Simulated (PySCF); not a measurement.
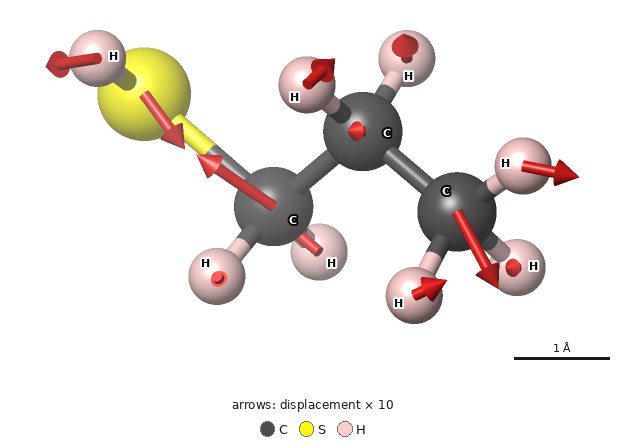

A relaxation of C$_{3}$H$_{8}$S. The starting structure is drawn; red arrows show the displacements, 10 times their true length. The two geometries are superimposed by the best rigid fit.

Style: ball-and-stick. Shown at a tilt.

The start comes from MMFF94s. Its atoms were then displaced at random by about 0.03 Å.

Level of theory: PySCF 2.14.0, density-fitted response routines, PBE0-D3(BJ)/def2-SVP geometry optimisation, gas phase. 

### What did the optimiser do to the structure, and how much energy did it gain?

The atom that moves furthest after the best rigid fit is a C atom (0.10 Å). By element the largest moves are C 0.10 Å, H 0.09 Å, S 0.07 Å. Some distances before and after: C–S 1.969 → 1.819 Å, C–C 1.430 → 1.521 Å, C–H 1.171 → 1.102 Å, C–H 1.039 → 1.103 Å. Bond angles that change, for instance: H–C–H 101.1° → 107.4°, S–C–H 103.9° → 109.5°, C–C–H 115.7° → 111.3°. After 8 geometry steps the energy has fallen by 15.1 kcal/mol. The run took 27 s on 1 thread of Arm Neoverse V1 (shared host).
